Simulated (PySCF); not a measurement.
# C6H8NPPt (PtCp(CN)(PH3)): what the fields show

Input file:

```
{"job": {"kind": "uv", "xc": "B3LYP", "basis": "def2-SVPD", "ip": false, "nstates": 10}, "charge": 0, "multiplicity": 1}
Pt     0.158351     0.094697    -0.496119
C      1.386113     0.359352     1.384189
C      1.007230    -1.043352     1.453673
C     -0.378659    -1.105334     1.573260
C     -0.883812     0.252213     1.555900
C      0.221252     1.148990     1.576948
H      2.407856     0.731634     1.322070
H      1.691533    -1.886618     1.377714
H     -0.984929    -2.009348     1.600853
H     -1.929201     0.535890     1.675349
H      0.176560     2.234895     1.630165
C      1.521195     0.089286    -1.890657
N      2.329844     0.087040    -2.729846
P     -1.352818     0.119553    -2.123217
H     -2.190283    -1.012870    -2.307577
H     -0.853443     0.278580    -3.436232
H     -2.355341     1.124801    -2.106222
```

Launched as:

```sh
OMP_NUM_THREADS=1 python probes_run.py task.json out
```

Geometry: PBE0-D3(BJ)/def2-SVP; core potentials replace the inner electrons of Pt.

Computed with B3LYP/def2-SVPD, SCF density, gas phase, scalar-relativistic core potentials on the heavy atoms (PySCF 2.14.0).

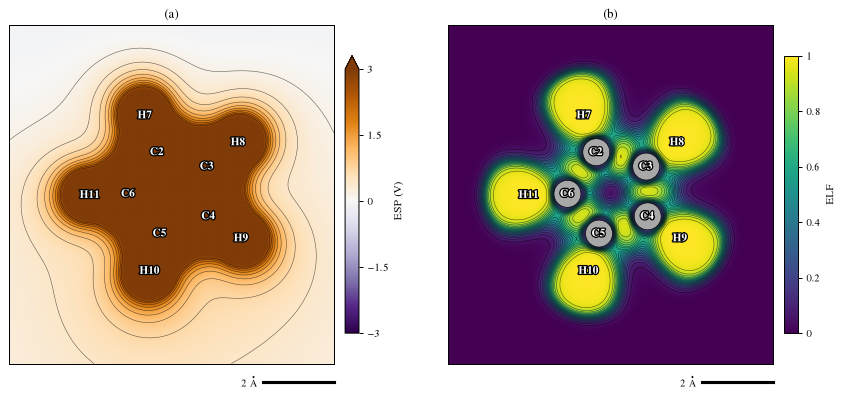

Figure 1. (a) electrostatic potential; (b) ELF on the plane of atoms C4, C3 and H8. Grey discs cover the atomic cores in the ELF map.

**Read the bonding off the picture.**

The plane passes through C and H nuclei. C–C (1.39 Å): the ELF peaks at about 0.95 between the atoms, as expected for localised, covalent bonding. C–H (1.09 Å): the ELF climbs to about 1 towards the hydrogen, as it does in any bond to H; a covalent bond by its length. C–C (1.45 Å): the ELF peaks at about 0.95 between the atoms; localised, covalent bonding. The potential has no marked negative region in this plane.

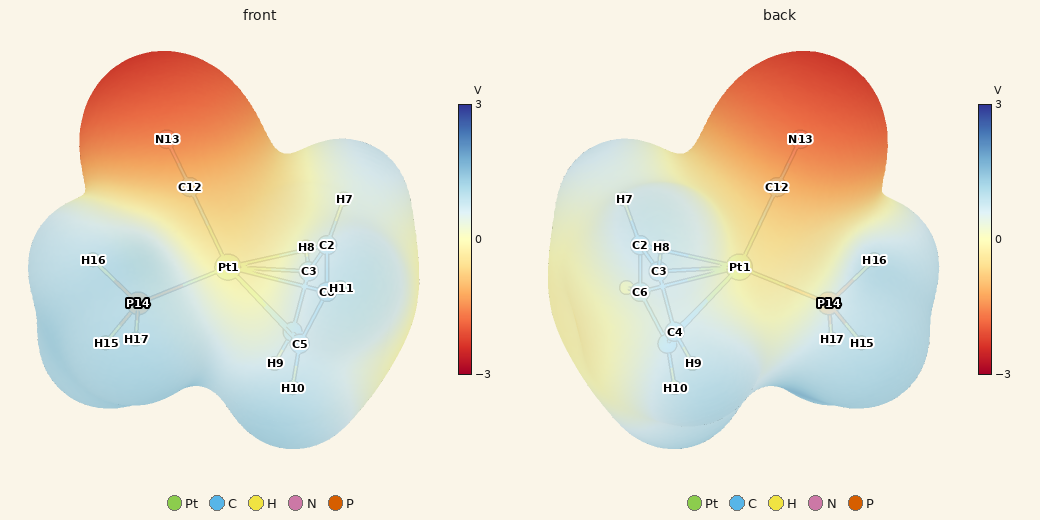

Figure 2. The electrostatic potential painted on the density surface at 0.001 e/bohr³, seen from the front and from behind; the colour scale runs from red (negative) to blue (positive).

**Describe the electrostatic potential map.**

The most negative region (about −2.3 V, or −53 kcal/mol for a unit charge) lies over N13, the most positive (about +1.4 V, or +32 kcal/mol for a unit charge) over P14. N13 is a likely acceptor of a hydrogen bond.

**What dipole moment does the calculation give?**

Its dipole moment is 6.75 D.

The TDDFT B3LYP/def2-SVPD run behind this (17 atoms in its input) took 4.3 min of wall time on one thread of Intel Xeon at 2.5 GHz, with a peak memory of 1.3 GiB. The host was shared, so the time is rough.
